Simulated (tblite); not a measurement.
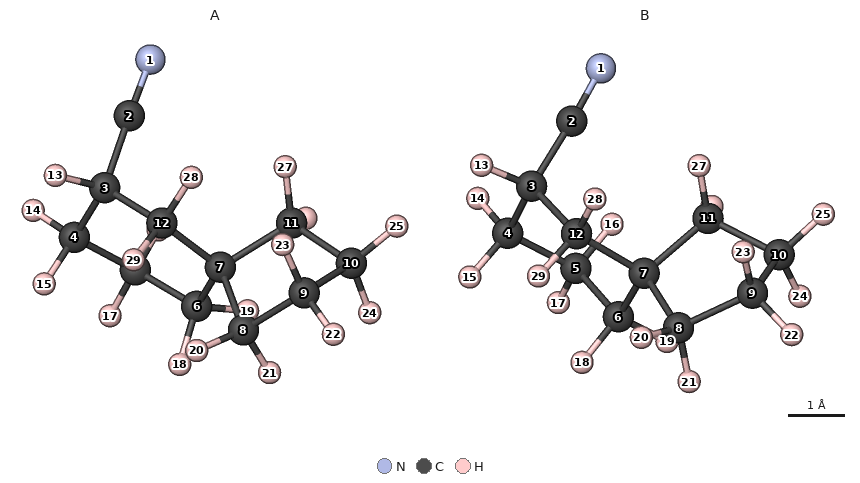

Two geometries of C$_{11}$H$_{17}$N, drawn at one scale. One is the start of a relaxation, the other its converged end. Style: ball-and-stick. Shown at a tilt.

All numbers below come from tblite 0.8.0, GFN2-xTB geometry optimisation, gas phase. 

Which one is relaxed?

Answer. Structure B is the relaxed one. The atom that moves furthest after the best rigid fit is an H atom (0.71 Å). By element the largest moves are H 0.71 Å, N 0.42 Å, C 0.35 Å. Among the contacts that change: C–C 1.469 → 1.536 Å, C–C 1.491 → 1.535 Å, C–H 1.141 → 1.099 Å, C–C 1.478 → 1.443 Å. Bond angles that change, for instance: C–C–C 116.4° → 108.9°, H–C–H 114.5° → 107.7°, H–C–H 114.9° → 108.4°. Among other motions, torsion angles change about C–C by about 30°, C–C by about 25°, C–C by about 25°. Over 135 geometry steps the energy falls by 1.153 eV.

The GFN2-xTB geometry optimisation behind this (29 atoms in its input) needed 1.8 s of wall time on 2 threads of Intel Xeon Platinum 8488C, with a peak memory of 0.18 GiB. The host was shared, so the time is rough.
